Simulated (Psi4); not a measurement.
# MP2/6-311+G(d,p) (density fitting with def2-universal-jkfit, density fitting for correlation, sweep point 3) run of NH3 (ammonia)

What is the vertical singlet–triplet gap of NH3 (ammonia) at MP2/6-311+G** (density fitting with def2-universal-jkfit, density fitting for correlation, sweep point 3)? 

The calculation is run with Psi4 1.11.

2 further runs of the same task are left out: 2 set aside as unsound or not needed.

### 1 The system as given

NH3: 4 atoms, total charge 0, spin state singlet. SMILES: `N`. The coordinates come from a PBE0-D4/def2-TZVP relaxation.

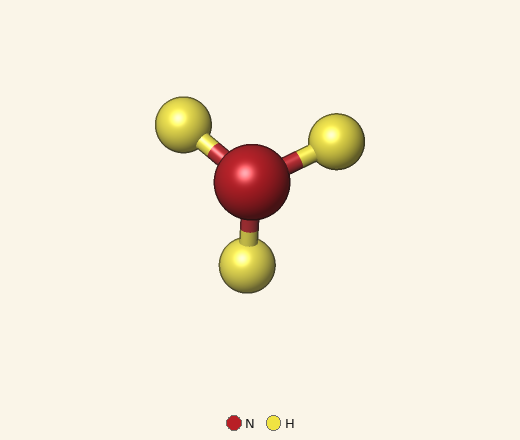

The structure, seen from a chosen angle (nitrogen red, hydrogen yellow).

### 2 The energy at MP2/6-311+G(d,p) (density fitting with def2-universal-jkfit, density fitting for correlation, sweep point 3)

Contents of calc.dat:

```
memory 1600 MB

molecule geom {
  0 1
  N     -0.13211075     0.47142998     0.20962732
  H      0.92685397    -0.57035714     1.41574502
  H     -1.67709414    -0.57058391    -0.22470733
  H      0.88235092     0.66949217    -1.40066500
  units bohr
  symmetry c1
}

set globals {
  puream true
  scf_type df
  num_frozen_docc 1
  df_basis_scf def2-universal-jkfit
}

e = energy("mp2/6-311+G**")
```

Started as:

```sh
$ psi4 calc.dat calc.out -n 1
```

calc.out:

```text
Psi4 1.11 release

   => Loading Basis Set <=

    Name: 6-311+G**
    Role: ORBITAL
    Keyword: BASIS

         ---------------------------------------------------------
                                   SCF
                              RHF Reference
                        1 Threads,   1525 MiB Core
         ---------------------------------------------------------

  ==> Geometry <==

    Molecular point group: c1
    Full point group: C1

    Geometry (in Bohr), charge = 0, multiplicity = 1:

       Center              X                  Y                   Z               Mass
    ------------   -----------------  -----------------  -----------------  -----------------
         N           -0.031279273348     0.111619493519     0.049632525478    14.003074004430
         H            1.027685446652    -0.930167626481     1.255750225478     1.007825032230
         H           -1.576262663348    -0.930394396481    -0.384702124522     1.007825032230
         H            0.983182396652     0.309681683519    -1.560659794522     1.007825032230

  Running in c1 symmetry.

  Rotational constants: A =      9.98899  B =      9.98872  C =      6.30654 [cm^-1]
  Rotational constants: A = 299462.26805  B = 299454.39387  C = 189065.44386 [MHz]
  Nuclear repulsion =   11.949539017705407

  Charge       = 0
  Multiplicity = 1
  Electrons    = 10
  Nalpha       = 5
  Nbeta        = 5

  ==> Algorithm <==

  SCF Algorithm Type is DF.
  DIIS enabled.
  MOM disabled.
  Fractional occupation disabled.
  Guess Type is SAD.
  Energy threshold   = 1.00e-08
  Density threshold  = 1.00e-08
  Integral threshold = 1.00e-12

  ==> Primary Basis <==

  Basis Set: 6-311+G**
    Blend: 6-311+G**
    Number of shells: 22
    Number of basis functions: 40
    Number of Cartesian functions: 41
    Spherical Harmonics?: true
    Max angular momentum: 2

   => Loading Basis Set <=

    Name: DEF2-UNIVERSAL-JKFIT
    Role: JKFIT
    Keyword: DF_BASIS_SCF

  ==> Integral Setup <==

  DFHelper Memory: AOs need 0.002 GiB; user supplied 1.118 GiB.
  SCF_SUBTYPE=INCORE selected. In-core MEM_DF algorithm will be used.
  Using in-core AOs.

  ==> MemDFJK: Density-Fitted J/K Matrices <==

    J tasked:                   Yes
    K tasked:                   Yes
    wK tasked:                   No
    Memory [MiB]:              1144
    Algorithm:                 Core
    Schwarz Cutoff:           1E-12
    Mask sparsity (%):       0.0000
    Fitting Condition:        1E-10

   => Auxiliary Basis Set <=

  Basis Set: DEF2-UNIVERSAL-JKFIT
    Blend: DEF2-UNIVERSAL-JKFIT
    Number of shells: 43
    Number of basis functions: 131
    Number of Cartesian functions: 153
    Spherical Harmonics?: true
    Max angular momentum: 4

  Minimum eigenvalue in the overlap matrix is 5.4490027126E-03.
  Reciprocal condition number of the overlap matrix is 8.9638147351E-04.
    Using symmetric orthogonalization.

  ==> Pre-Iterations <==

  SCF Guess: Superposition of Atomic Densities via on-the-fly atomic UHF (no occupation information).

   -------------------------
    Irrep   Nso     Nmo
   -------------------------
     A         40      40
   -------------------------
    Total      40      40
   -------------------------

  ==> Iterations <==

                           Total Energy        Delta E     RMS |[F,P]|

   @DF-RHF iter SAD:   -55.66565436469422   -5.56657e+01   0.00000e+00
   @DF-RHF iter   1:   -56.12254426894961   -4.56890e-01   1.12130e-02 DIIS/ADIIS
   @DF-RHF iter   2:   -56.18843240463432   -6.58881e-02   6.33956e-03 DIIS/ADIIS
   @DF-RHF iter   3:   -56.21360340416740   -2.51710e-02   6.71686e-04 DIIS/ADIIS
   @DF-RHF iter   4:   -56.21424044452674   -6.37040e-04   1.08017e-04 DIIS/ADIIS
   @DF-RHF iter   5:   -56.21425776776216   -1.73232e-05   1.95957e-05 DIIS
   @DF-RHF iter   6:   -56.21425865918209   -8.91420e-07   4.18858e-06 DIIS
   @DF-RHF iter   7:   -56.21425870976373   -5.05816e-08   8.50682e-07 DIIS
   @DF-RHF iter   8:   -56.21425871194327   -2.17954e-09   1.25940e-07 DIIS
   @DF-RHF iter   9:   -56.21425871199663   -5.33547e-11   3.80724e-08 DIIS
   @DF-RHF iter  10:   -56.21425871200088   -4.25615e-12   6.93372e-09 DIIS
  Energy and wave function converged.

  ==> Post-Iterations <==

    Orbital Energies [Eh]
    ---------------------

    Doubly Occupied:

       1A    -15.541700     2A     -1.143279     3A     -0.630827
       4A     -0.630822     5A     -0.427077

    Virtual:

       6A      0.099040     7A      0.161124     8A      0.161125
       9A      0.197009    10A      0.273291    11A      0.273292
      12A      0.315248    13A      0.652154    14A      0.652158
      15A      0.796942    16A      0.950725    17A      0.950727
      18A      0.987505    19A      1.156607    20A      1.353400
      21A      1.353412    22A      1.790835    23A      1.830834
      24A      1.942470    25A      1.942481    26A      2.225289
      27A      2.225298    28A      2.606501    29A      2.790917
      30A      2.790926    31A      2.955369    32A      2.995095
      33A      2.995100    34A      3.148296    35A      3.447332
      36A      3.447347    37A      4.511934    38A      5.216641
      39A      5.216660    40A     37.067595

    Final Occupation by Irrep:
              A
    DOCC [     5 ]
    NA   [     5 ]
    NB   [     5 ]

  @DF-RHF Final Energy:   -56.21425871200088

   => Energetics <=

    Nuclear Repulsion Energy =             11.9495390177054066
    One-Electron Energy =                 -99.5801874828156599
    Two-Electron Energy =                  31.4163897531093674
    Total Energy =                        -56.2142587120008841

Computation Completed

Properties will be evaluated at   0.000000,   0.000000,   0.000000 [a0]

Properties computed using the SCF density matrix

 Multipole Moments:

 ------------------------------------------------------------------------------------
     Multipole            Electronic (a.u.)      Nuclear  (a.u.)        Total (a.u.)
 ------------------------------------------------------------------------------------

 L = 1.  Multiply by 2.5417464519 to convert [e a0] to [Debye]
 Dipole X            :         -0.0389322            0.2156503            0.1767180
 Dipole Y            :          0.1389079           -0.7695439           -0.6306359
 Dipole Z            :          0.0617675           -0.3421840           -0.2804166
 Magnitude           :                                                    0.7124355

 ------------------------------------------------------------------------------------

	total time  =          1 seconds =       0.02 minutes

  //>>>>>>>>>>>>>>>>>>>>>>>>>>>>>>>>>>>//
  //               DFMP2               //
  //<<<<<<<<<<<<<<<<<<<<<<<<<<<<<<<<<<<//

   => Loading Basis Set <=

    Name: (6-311+G** AUX)
    Role: RIFIT
    Keyword: DF_BASIS_MP2

	 --------------------------------------------------------
	                          DF-MP2
	      2nd-Order Density-Fitted Moller-Plesset Theory
	              RMP2 Wavefunction,   1 Threads

	 --------------------------------------------------------

   => Auxiliary Basis Set <=

  Basis Set: (6-311+G** AUX)
    Blend: HEAVY-AUG-CC-PVTZ-RI
    Number of shells: 58
    Number of basis functions: 196
    Number of Cartesian functions: 241
    Spherical Harmonics?: true
    Max angular momentum: 4

	 --------------------------------------------------------
	                 NBF =    40, NAUX =   196
	 --------------------------------------------------------
	   CLASS    FOCC     OCC    AOCC    AVIR     VIR    FVIR
	   PAIRS       1       5       4      35      35       0
	 --------------------------------------------------------

	-----------------------------------------------------------
	 ==================> DF-MP2 Energies <====================
	-----------------------------------------------------------
	 Reference Energy          =     -56.2142587120008841 [Eh]
	 Singles Energy            =      -0.0000000000000000 [Eh]
	 Same-Spin Energy          =      -0.0461081538750344 [Eh]
	 Opposite-Spin Energy      =      -0.1549089335936616 [Eh]
	 Correlation Energy        =      -0.2010170874686960 [Eh]
	 Total Energy              =     -56.4152757994695833 [Eh]
	-----------------------------------------------------------
	 ================> DF-SCS-MP2 Energies <==================
	-----------------------------------------------------------
	 SCS Same-Spin Scale       =       0.3333333333333333 [-]
	 SCS Opposite-Spin Scale   =       1.2000000000000000 [-]
	 SCS Same-Spin Energy      =      -0.0153693846250115 [Eh]
	 SCS Opposite-Spin Energy  =      -0.1858907203123939 [Eh]
	 SCS Correlation Energy    =      -0.2012601049374054 [Eh]
	 SCS Total Energy          =     -56.4155188169382882 [Eh]
	-----------------------------------------------------------

	total time  =          0 seconds =       0.00 minutes

    Psi4 run time: 0:00:01.57
```

Run time: 3.6 s. Hardware: 1 thread of Intel Xeon at 2.70GHz, shared host; peak memory 0.19 GiB.

(Part 1 of 2 ends here.)
